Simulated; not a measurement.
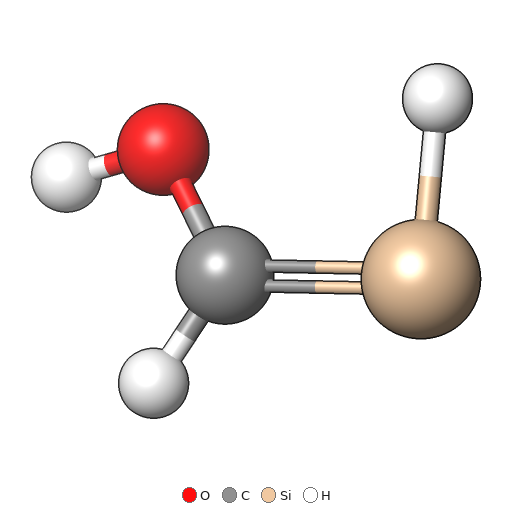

State: neutral, doublet. The computed structure is the end point of a PBE0-D4/def2-TZVP optimisation. No frequency run is at hand to confirm it as a minimum. Method: UKS PBE0-D4/def2-TZVPP.

Predict the main results.

The species is CH3OSi (`[H]/[Si]=C\O`).
- HOMO energy (Kohn–Sham orbital): −6.24 eV
- ⟨S²⟩ of the determinant: 0.773

Timing: the PBE0-D4/def2-TZVPP run behind this (6 atoms in its input) took 1.6 s of wall time on 2 threads of AMD EPYC 9R45. The host was shared, so the time is rough. The program was a development build.
